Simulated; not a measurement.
CH$_{4}$GaNaSi (SMILES [Na][SiH2][CH2][Ga])

Input

```
basis:
  gaussian:
    orbitals: def2-TZVPD
crystal:
  periodic: [false, false, false]
  atoms:
    - symbol: C
      position_ang: [-0.494747, 1.019466, 0.290641]
    - symbol: Ga
      position_ang: [1.412544, 1.224412, 1.037543]
    - symbol: Na
      position_ang: [-1.139605, 1.688881, -3.728565]
    - symbol: Si
      position_ang: [0.129065, 0.714151, -1.479478]
    - symbol: H
      position_ang: [0.538287, -0.746347, -1.494910]
    - symbol: H
      position_ang: [-1.097474, 1.937480, 0.393233]
    - symbol: H
      position_ang: [-1.061108, 0.169716, 0.704310]
    - symbol: H
      position_ang: [1.556885, 1.326530, -1.378215]
hamiltonian:
  xc: pbe0
output: {forces: true, orbitals: {seedname: orbitals}}
```

Launched as:

```sh
dft run input.yaml --threads 2 --pin off --max-ram 4350MiB --events-out events.jsonl --progress --plain --runs-dir runs
```

Geometry: PBE0-D3(BJ)/def2-SVP.

The calculation used isolated molecule in a Gaussian basis; Kohn-Sham density functional theory, functional PBE0.

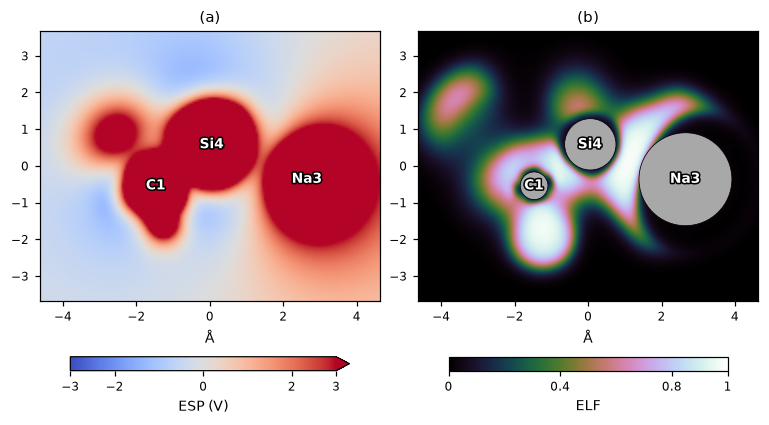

Figure 1. (a) electrostatic potential; (b) ELF on the plane of atoms C1, Si4 and Na3. Grey discs cover the atomic cores in the ELF map.

Interpret the plot.

Answer. The plane passes through C, Na and Si nuclei.
C–Si (1.90 Å): the ELF peaks at about 0.95 between the atoms (a shared electron pair).
Na–Si (2.76 Å): the ELF peaks at about 1 in the valence shell of Si, 1.2 Å from its nucleus, and is about 0.95 at the midpoint.
In this plane, outside the dense part of the molecule, the potential is most negative (−1.2 V) near H5, which lies off the plane.

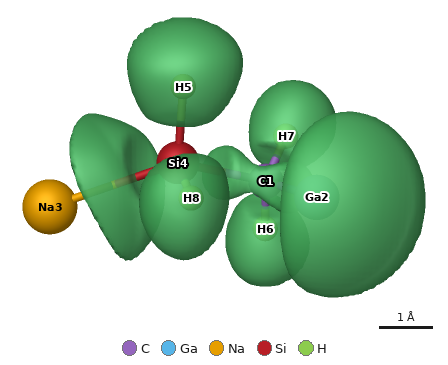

Figure 2. Isosurface of the ELF at 0.8 (green), seen from one side. Core shells and regions of very low density are left out.

Identify the bonds, lone pairs and shells in this picture.

Answer. The ELF exceeds this value in one region between bonded C–Si atoms (shared pairs), four regions around hydrogen nuclei, one lobe of the valence shell of Si pointing towards Na (polar bonds) and one lobe on Ga, pointing away from the bonds (lone pairs). Profiles from the grid: C–Ga (2.06 Å): the ELF peaks at about 0.90 in the valence shell of C, 0.6 Å from its nucleus, and is about 0.50 at the midpoint.

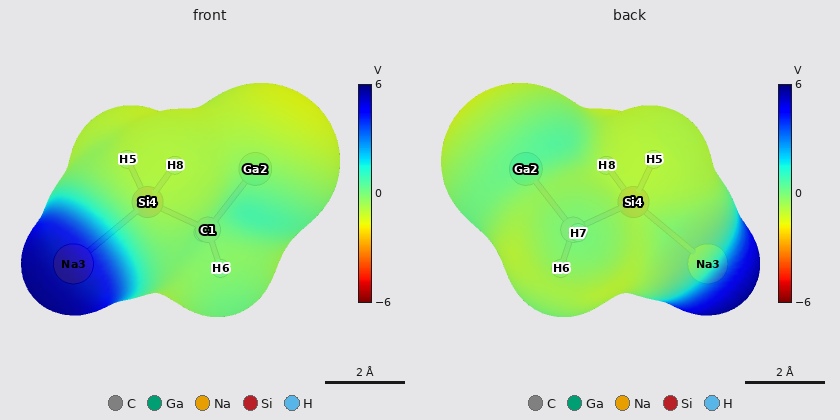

Figure 3. The electrostatic potential painted on the density surface at 0.002 e/bohr³, seen from the front and from behind; the colour scale runs from red (negative) to blue (positive).

Which sites attract a positive test charge, and which a negative one?

Answer. A positive charge is drawn to the negative regions and a negative charge to the positive ones. The most negative region (about −1.5 V) lies over H8, the most positive (about +5.8 V) over Na3.

What dipole moment does the calculation give?

Answer. Its dipole moment is 8.82 D.

Time and hardware: the run behind this (8 atoms in its input) needed 9.6 s of wall time on 2 threads of Arm Neoverse V2. The host was shared, so the time is rough. The program was a development build.
